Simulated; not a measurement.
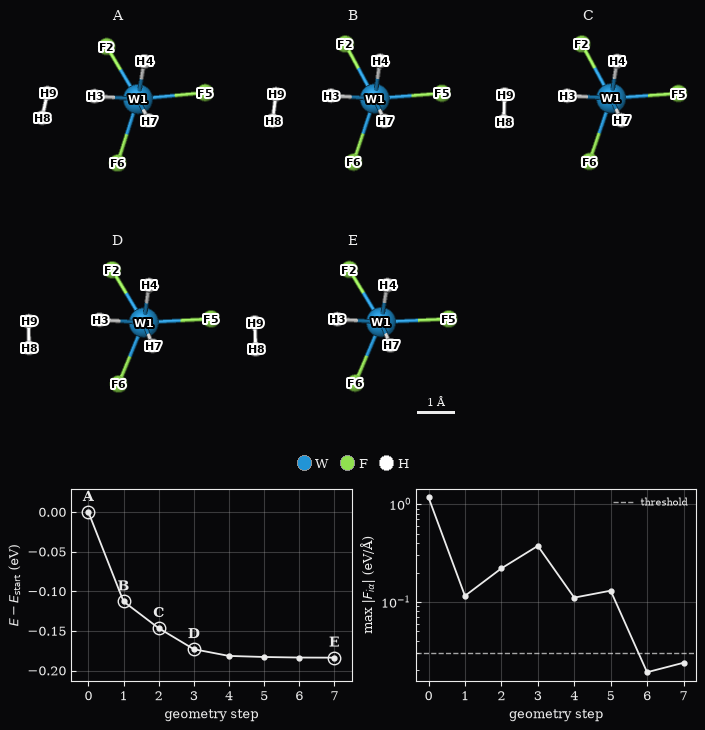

Frames of a relaxation of WH₅F₃, marked on the history of the run. Style: ball-and-stick. Shown at a tilt.

The run was meant to prepare an end point of a later path (reaction) calculation, from a guessed geometry; whether the relaxed structure still is that end point isn't judged here.

Method: RHF/def2-SVP. Settings: no spin polarisation; force threshold 0.03 eV/Å; at most 50 steps.

Q: Describe the path.

A: H9 moves most after the best rigid fit: 0.87 Å. By element the largest moves are H 0.87 Å, F 0.29 Å, W 0.26 Å. Among the contacts that change: W1–H9 2.796 → 3.911 Å, W1–H8 2.925 → 3.918 Å, H8–H9 0.711 → 0.747 Å, W1–F2 1.865 → 1.875 Å. Bond angles that change, for instance: F2–W1–F6 121.7° → 115.6°, F2–W1–F5 111.1° → 114.5°, F5–W1–F6 112.0° → 114.5°. Over 7 geometry steps the energy falls by 0.184 eV. Largest force component: 1.2 eV/Å at the start, 0.024 eV/Å at the end. From step 0 to 1: H9 moves most (0.19 Å), energy −0.113 eV. From step 1 to 2: H9 moves most (0.19 Å), energy −0.034 eV. From step 2 to 3: H9 moves most (0.20 Å), energy −0.027 eV. From step 3 to 7: H atoms move most (0.29 Å), energy −0.011 eV.

```
step  E − E(0), eV  largest force component, eV/Å
   0        0.0000                         1.1696
   1       -0.1128                         0.1154
   2       -0.1464                         0.2204
   3       -0.1730                         0.3740
   4       -0.1815                         0.1107
   5       -0.1828                         0.1304
   6       -0.1836                         0.0191
   7       -0.1837                         0.0239
```

Limits of the set-up: Hartree-Fock leaves out electron correlation.

Time and hardware: the run behind this (9 atoms in its input) needed 18 s of wall time on one thread of AMD EPYC 7R43 (Zen 3), with a peak memory of 0.2 GiB. The command was `dft run input.yaml --threads 1 --pin off --max-ram 2048MiB --backend cpu --events-out ev --progress --plain --runs-dir out`. The host was shared, and the program was a development build.
